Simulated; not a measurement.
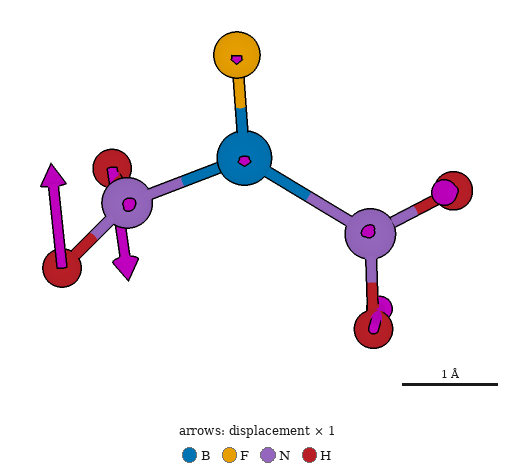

This is a relaxation of BN2H4F. The starting structure is drawn; purple arrows show the displacements, at their true length. The two geometries are superimposed by the best rigid fit.

A ball-and-stick model, seen at a tilt.

The run prepares the start of a later molecular dynamics calculation, from a guessed geometry.

Method: RHF/def2-SVP.

Input file:
```yaml
crystal:
  periodic: [false, false, false]
  atoms:
    - { symbol: B, position_ang: [0.0, 0.0, 0.0] }
    - { symbol: F, position_ang: [0.0, 0.0, 1.32] }
    - { symbol: "N", position_ang: [1.3423, 0.0, -0.775] }
    - { symbol: H, position_ang: [1.8089, -0.9179, -1.0268] }
    - { symbol: H, position_ang: [1.7937, 0.9179, -1.0532] }
    - { symbol: "N", position_ang: [-1.3423, 0.0, -0.775] }
    - { symbol: H, position_ang: [-2.0112, -0.8164, -0.6764] }
    - { symbol: H, position_ang: [-1.5914, 0.8164, -1.4036] }
basis:
  gaussian: { orbitals: def2-SVP }
hamiltonian:
  xc: hf
relax:
  f_tol: 0.02
  max_steps: 40
```

Launched with:
```bash
dft run input.yaml --threads 1 --pin off --max-ram 2048MiB --backend cpu --events-out ev --progress --plain --runs-dir out
```

Atoms of which element are displaced furthest, and by how much?

Answer. Hydrogen: up to 1.30 Å, against 0.15 Å for nitrogen.

Describe the change and its energy.

Answer. The atom that moves furthest after the best rigid fit is H4 (1.30 Å). By element the largest moves are H 1.30 Å, N 0.15 Å, B 0.11 Å, F 0.11 Å. Some distances before and after: B1–N3 1.550 → 1.410 Å, N3–H4 1.060 → 0.996 Å, B1–F2 1.320 → 1.340 Å. Among the angles between lasting bonds that change: H4–N3–H5 120.0° → 114.4°, N3–B1–N6 120.0° → 124.8°, B1–N3–H4 120.0° → 124.3°. Among other motions, groups turn about B1–N3 by about 90°, B1–N6 by about 65°. After 12 geometry steps the energy has fallen by 53.9 kcal/mol. The largest force component goes from 3.4 to 0.0023 eV/Å. Cost: 17 s on 1 thread of Arm Neoverse V1 (shared host), peak memory 0.13 GiB.
